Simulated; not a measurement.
# Σ5 (310) boundary in bcc W with Ta (substitutional): structure and resistance, part 2 of 2

Aim: the relaxed structure and the specific resistance of the Σ5 (310) boundary in bcc W with Ta (substitutional).

unnamed code; plane-wave DFT, PBE, PAW files; relaxation of a bicrystal slab with its lowest layers held; PAW set soft_1 (the session's first sound run).

So far. Step 2 (Relaxing the bicrystal): The largest force component on a free atom ends at 0.029 eV/Å, under the tolerance of 0.03, after 6 steps.

### 3. Transmission across the boundary

This step: plane-wave DFT, PBE, PAW files; ballistic transport by layer matching (Landauer), zero bias; boundary relaxed in a short slab, bulk layers laid on; PAW set soft_1.

System of this step: Σ5 (310) boundary in bcc W with Ta (substitutional). The cell holds 43 atoms: 42 W and 1 Ta. Its edges and angles: a = 5.248 Å, b = 3.165 Å, c = 50.601 Å, α = 90.0°, β = 90.0°, γ = 72.5°. It derives from W. Regions: lower grain, 17 atoms (17 W); boundary, 12 atoms (11 W and 1 Ta); upper grain, 14 atoms (14 W). Vacuum lies along c.

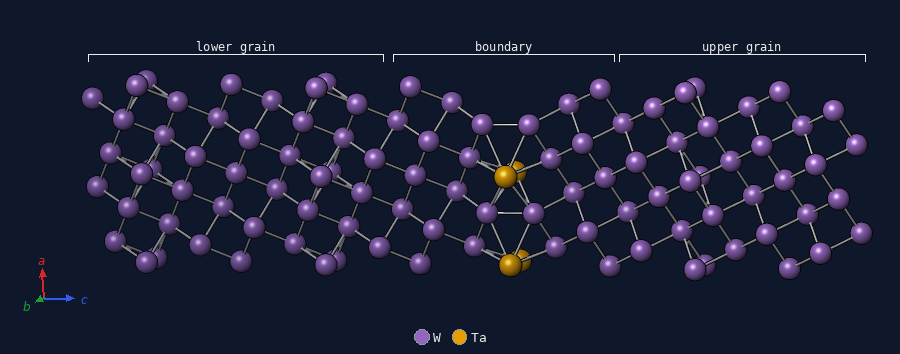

The cell of this step (tungsten purple, tantalum orange). 2×1×1 cells are drawn. Some periodic images of atoms are drawn too.

The input, input.yaml:

```yaml
crystal:
  lattice:
    - [5.2482270683, 0.0, 0.0]
    - [0.9542231033, 3.0175184024, 0.0]
    - [0.0, 0.0, 50.6012760597]
  atoms:
    - { symbol: W, position: [-9.2, -6.8999999999, 0.0790493899] }
    - { symbol: W, position: [-8.8, -6.5999999999, 0.0988275005] }
    - { symbol: W, position: [-8.4, -6.2999999999, 0.1186056111] }
    - { symbol: W, position: [-8.0, -5.9999999999, 0.1383837217] }
    - { symbol: W, position: [-7.6, -5.6999999999, 0.1581618322] }
    - { symbol: W, position: [-7.2, -5.3999999999, 0.1779399428] }
    - { symbol: W, position: [-6.8, -5.0999999999, 0.1977180534] }
    - { symbol: W, position: [-6.4, -4.7999999999, 0.217496164] }
    - { symbol: W, position: [-6.0, -4.4999999999, 0.2372742746] }
    - { symbol: W, position: [-5.6, -4.1999999999, 0.2570523852] }
    - { symbol: W, position: [-5.2, -3.9, 0.2768304958] }
    - { symbol: W, position: [-4.8, -3.6, 0.2966086064] }
    - { symbol: W, position: [-4.4, -3.3, 0.316386717] }
    - { symbol: W, position: [-4.0, -3.0, 0.3361648276] }
    - { symbol: W, position: [-3.6, -2.7, 0.3559429381] }
    - { symbol: W, position: [-3.2, -2.4, 0.3757210487] }
    - { symbol: W, position: [-2.8, -2.1, 0.3954991593] }
    - { symbol: W, position: [0.6, 0.2, 0.4152772699] }
    - { symbol: W, position: [0.002156098, 0.498921951, 0.4347410698] }
    - { symbol: W, position: [0.4041096695, 0.7979451653, 0.4548592432] }
    - { symbol: W, position: [0.8071179042, 0.0964410479, 0.4751399551] }
    - { symbol: W, position: [0.2037515259, 0.398124237, 0.4946696287] }
    - { symbol: W, position: [0.5975869115, 0.7012065443, 0.5138296087] }
    - { symbol: Ta, position: [0.0241308959, -0.012065448, 0.5395204133] }
    - { symbol: W, position: [0.5986233853, 0.7006883074, 0.5653396491] }
    - { symbol: W, position: [0.2044023815, 0.3977988092, 0.5842956405] }
    - { symbol: W, position: [0.8064109411, 0.0967945294, 0.6040998889] }
    - { symbol: W, position: [0.402870829, 0.7985645855, 0.6244567628] }
    - { symbol: W, position: [0.0044047248, 0.4977976376, 0.6440570619] }
    - { symbol: W, position: [-2.3955952752, -1.8022023624, 0.6638351724] }
    - { symbol: W, position: [-2.7955952752, -2.1022023624, 0.683613283] }
    - { symbol: W, position: [-3.1955952752, -2.4022023624, 0.7033913936] }
    - { symbol: W, position: [-3.5955952752, -2.7022023624, 0.7231695042] }
    - { symbol: W, position: [-3.9955952752, -3.0022023624, 0.7429476148] }
    - { symbol: W, position: [-4.3955952752, -3.3022023624, 0.7627257254] }
    - { symbol: W, position: [-4.7955952752, -3.6022023624, 0.782503836] }
    - { symbol: W, position: [-5.1955952752, -3.9022023624, 0.8022819466] }
    - { symbol: W, position: [-5.5955952752, -4.2022023624, 0.8220600572] }
    - { symbol: W, position: [-5.9955952752, -4.5022023624, 0.8418381678] }
    - { symbol: W, position: [-6.3955952752, -4.8022023623, 0.8616162783] }
    - { symbol: W, position: [-6.7955952752, -5.1022023623, 0.8813943889] }
    - { symbol: W, position: [-7.1955952752, -5.4022023623, 0.9011724995] }
    - { symbol: W, position: [-7.5955952752, -5.7022023623, 0.9209506101] }
kpoints:
  mp_grid: { grid: [8, 8, 1] }
hamiltonian:
  xc: pbe
  pseudopotentials: { kind: paw, paw: { folder: soft_1 } }
scf:
  occupations: { method: fermi_dirac, width: 0.1 }
output:
  transmission:
    leads: [[9, 10], [34, 35]]
    kmesh: [20, 20]
    e_range: [-0.1, 0.1]
    de: 0.05
  write_potential: true
  write_density: true
  volumetric_format: npy
  elf: true
```

Command:

```console
dft run input.yaml --threads 4 --pin off --max-ram 15360MiB --backend cpu --events-out ev --progress --plain --runs-dir out
```

Numbers of over 12 decimals in the logs are rounded to 6 here.

What it wrote:

```text
[...]
Crystal: 43 atoms, lattice volume = 801.353 Å³
Basis set: ecut = 420 eV, 15729 PW (Γ)
Bands: 361, of which v1, the nominal top of the filled ones, is band 301 counted from 1 (300 counted from 0)
Symmetry: 2 space group operations
[...]
k-points: 21 of 64 (time reversal used)
[...]
SCF iter   1: F=—  HF=-446146.486771 eV  |F-HF|=—  |Δ(HF+E_count)|=         —  Δρ=6.26e-2  dr2=5.53e2  ethr=3.10e-3  ⟨swp⟩=6.1  Hψ=30075  notcnv=0
[...]
SCF iter  12: F=-446132.623411 eV  HF=-446132.623411 eV  |F-HF|=3.50e-8  |Δ(HF+E_count)|=   1.40e-9  Δρ=1.51e-6  dr2=6.42e-8  ethr=1.66e-11  ⟨swp⟩=18.5  Hψ=27663  notcnv=0
SCF 1 converged in 12 iterations: F = -446132.623411 eV  dr2 = 6.42e-8
[...]
transmission: 545 of 5439 steps passed
transmission: 1088 of 5439 steps passed
[...]
transmission: 5439 of 5439 steps passed
WARN: The output density's exchange-correlation potential varies sharply where the density is thin. Do not read a vacuum level from v_tot or v_xc, or from such a field of the output density. On a cell that repeats whose density bears no net charge and no dipole along the vacuum's axis use v_es (v_loc + v_h of the components); under efield.dipole_correction with no amplitude use v_es + v_field, which holds any externa [...]
SCF converged after 12 iterations
Free energy (F): -446132.623411 eV
[...]
Internal energy: -446131.806412 eV  (E = F + TS)
E sigma→0 (E₀):  -446132.214912 eV
Entropy (-TS):   -0.816998 eV (-19.000 meV/atom)
Fermi energy:    18.458993 eV
[...]
--- Band table (eV; the first three rows and the last of 21) ---
  k-point 0: bands = [... 297 lower, 18.4053, 18.4081, 18.4353, 18.4387, 18.5451, 18.5967, 18.6016, 18.6075, ... 56 higher]
  k-point 1: bands = [... 297 lower, 18.0047, 18.0976, 18.1794, 18.2091, 18.2994, 18.3649, 18.4672, 18.5189, ... 56 higher]
  k-point 2: bands = [... 297 lower, 17.6265, 17.7851, 17.8005, 17.8907, 18.3794, 18.5199, 18.5871, 18.6630, ... 56 higher]
  k-point 20: bands = [... 297 lower, 18.5163, 18.6109, 18.7061, 18.7147, 18.7171, 18.7346, 18.7772, 18.7943, ... 56 higher]
--- Transmission ---
  basis      : 141 plane waves across, 49 finite elements along
  points     : 111, standing for a mesh of 20 x 20
  energies   : 5 from -0.100000 to 0.100000 eV about the Fermi level, 0.050000 eV apart; the leads are filled to 0.000000 eV, and channels, transmission and decay are at 0.000000 eV
  crystal 0  : W2, at the sites [9, 10], period 2.0016 Å, over 18.01 Å; its Hamiltonian steps by up to 17.0 meV
    offset         : up to 0.0000 Å between an atom of the period and one for which it stands
    channels       : 1.905000e0 a spin
    conductance    : none, the energies end too early or step too widely for 300 K: set another output.transmission.e_range or a lower de, or, where they end at an eighth of basis.ecutwfc, a higher one
    slowest decay  : 0.0320 /Å at (0.0000, 0.3000)
[...]
channels       : 1.900000e0 a spin
[...]
slowest decay  : 0.0323 /Å at (0.0000, 0.3000)
  junction   : crystal 0 to crystal 1, 12.51 to 38.09 Å
    transmission   : 8.510249e-1 a spin
[...]
```

The job ended after 15 min (4 threads of Arm Neoverse V2, shared host; peak memory 8.9 GiB).

Numbers from this step:

- free energy: -446132.6234 eV
- energy at zero smearing: -446132.2149 eV
- Fermi energy: 18.46 eV
- cell area: 15.84 Å²
- transmission per spin nearest the Fermi level: 0.8510
- open channels per spin nearest the Fermi level: 1.905
- open channels per spin, upper lead: 1.9
- step of the lead's potential: 17 meV
- step of the upper lead's potential: 16 meV

Per spin. Transmission, zone mean against energy, zero at the Fermi level:

| energy (eV) | transmission, zone mean |
| --- | --- |
| -0.1000 | 0.848 |
| -0.0500 | 0.841 |
| 0.0000 | 0.851 |
| 0.0500 | 0.892 |
| 0.1000 | 0.907 |

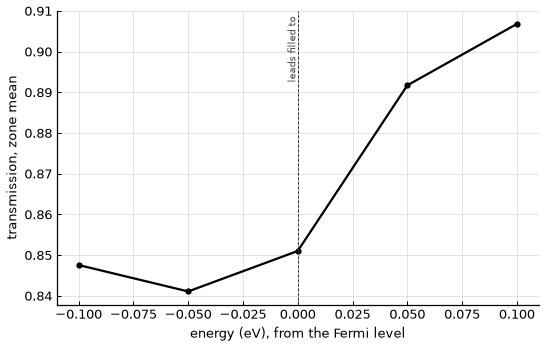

Transmission, zone mean, plotted against energy.

Per spin. The open channels, zone mean by energy, zero at the Fermi level:

```csv
energy (eV),lead,upper lead
-0.1000,1.82,1.82
-0.0500,1.87,1.87
0.0000,1.91,1.9
0.0500,2.04,2.04
0.1000,2.06,2.06
```

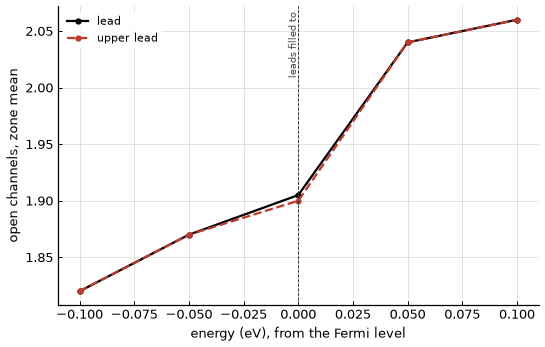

Open channels, zone mean, plotted against energy.

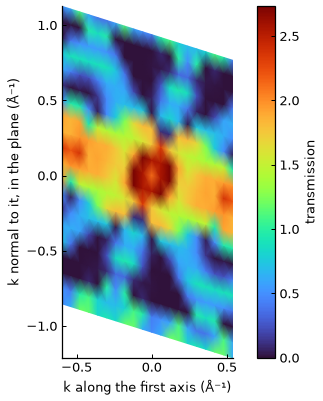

Transmission over k1 and k2. At 0.0000 eV from the Fermi level.

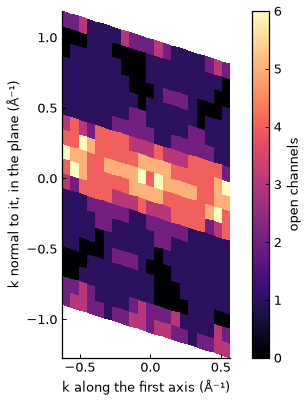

Open channels over k1 and k2. At 0.0000 eV from the Fermi level.

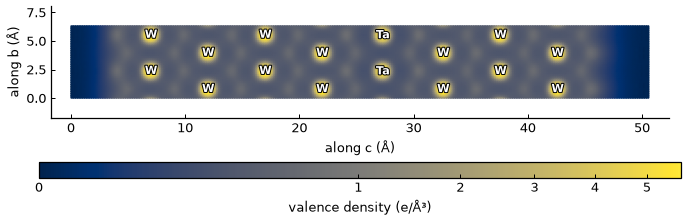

Valence density in the cb plane at fractional x = 0.000, with atoms of W and Ta within 0.2 Å of it. It is the smooth field of the valence electrons, not physical close to the nuclei. The map starts off the cell's origin, so that atoms lie inside it. The colour scale is stretched toward low values.

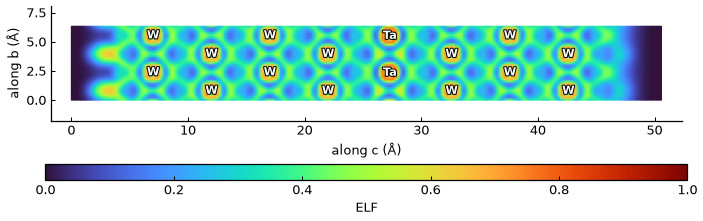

ELF in the cb plane at fractional x = 0.000, with atoms of W and Ta within 0.2 Å of it. It is the smooth field of the valence electrons, not physical close to the nuclei. The map starts off the cell's origin, so that atoms lie inside it.

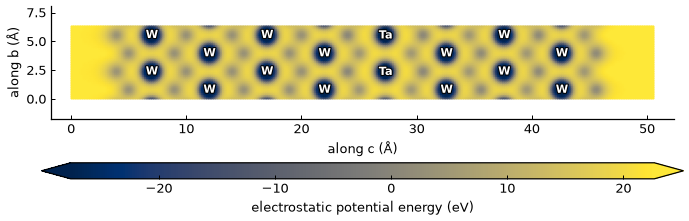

Electrostatic potential energy in the cb plane at fractional x = 0.000, with atoms of W and Ta within 0.2 Å of it. With pseudopotentials it is smooth inside the atoms' cores, unlike the true potential. The map starts off the cell's origin, so that atoms lie inside it.

Over the solved energies the transmission per spin lies between 0.841 and 0.907, out of 1.94 channels of the lead on average (up to 2.06).

### 4. Specific resistance

This step: plane-wave DFT, PBE, PAW files; ballistic transport by layer matching (Landauer), zero bias; specific resistance of the boundary; PAW set soft_1.

This step gave:

* area resistance: 1.301 fΩ m²
* T over the leads' mean channel count: 0.4476

Averaged over the energies near the Fermi level, 44.8 % of the channels pass, which makes 1.30 fΩ m².

By hand, with T and the leads' channels N averaged over the energies near the Fermi level: RA = A (h/2e²)(1/T − ½[1/N₁ + 1/N₂]) = 15.84×10⁻²⁰ m² × 12 906 Ω × (1/0.8676 − ½[1/1.939 + 1/1.938]) = 1.30 fΩ m².

### 5. What came out

* specific resistance of the boundary: 1.30 fΩ m²
* share of channels that pass: 0.448

What this shows: The boundary has a specific resistance of 1.3 fΩ m². The boundary reflects 55 % of the channels; 1.3 fΩ m² is 13×10⁻¹² Ω·cm². That equals the resistance of 24 nm of bulk W at 300 K (measured 5.44 µΩ cm, CRC Handbook of Chemistry and Physics, 84th ed., 2003, Electrical Resistivity of Pure Metals). One Ta in 15.8 Å² of boundary is a high coverage. Each plane of this narrow cell holds one atom, so the solute fills a whole plane. One starting structure was relaxed; another shift or atom count at the boundary may lie lower. Spin-orbit coupling is left out, which matters for Ta and W.

[Logs are printed without paths, hosts, clocks, repeated set-up lines and the standing remarks that a program may print on its own settings, such as how far it seeks lower states.]

[Hosts, paths, dates, database ids (printed as entryN), source tags and the programs' standing remarks are cut or masked in the printed files.]
